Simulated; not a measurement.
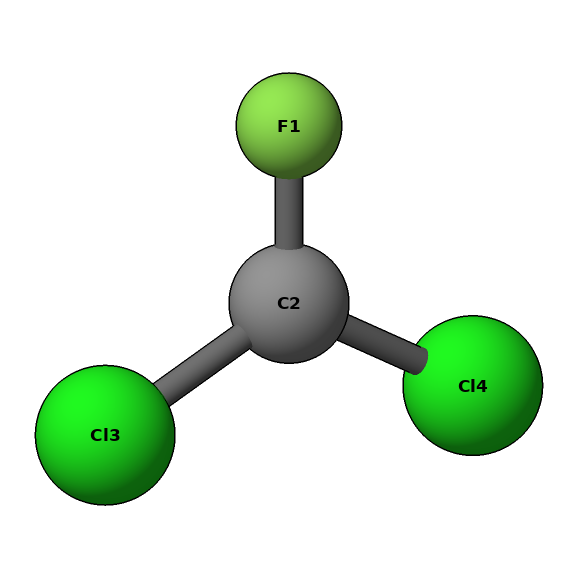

The questions are on Mulliken charges. Charge +1, singlet. Computed geometry: PBE0-D4/def2-TZVP optimisation. No frequency run is at hand to confirm it as a minimum. Level of theory: RKS PBE0-D4/def2-TZVP.

Give the Mulliken charges atom by atom.

```csv
atom,value (e)
F1,0.05
C2,0.31
Cl3,0.32
Cl4,0.32
```

Mulliken values depend strongly on the basis set and can even reverse the polarity of a bond.

Run time: the PBE0-D4/def2-TZVP run behind this (4 atoms in its input) took 13 s (wall time) on 2 threads of Arm Neoverse V1. The host was shared, so the time is rough. The program was a development build.
